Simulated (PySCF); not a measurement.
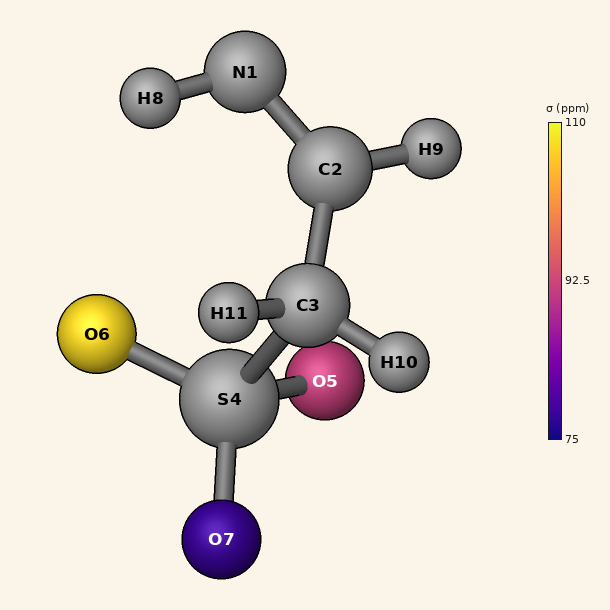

Atoms are coloured by their isotropic NMR shieldings (O only, the others grey). State: charge −1, singlet. The geometry was computed by an optimisation with GFN2-xTB. No frequency run is at hand to confirm it as a minimum. Method: GIAO PBE0/pcSseg-1 NMR shielding, non-relativistic, gas phase (PySCF 2.14.0).

Give the isotropic NMR shieldings of the O atoms atom by atom.

```tsv
atom	σ (ppm)
O5	91.9
O6	107.5
O7	78.0
```

The PBE0/pcSseg-1 NMR shielding run behind this (11 atoms in its input) took 14 s (wall time) on one thread of Intel Xeon Platinum 8375C, with a peak memory of 0.7 GiB. The host was shared, so the time is rough.
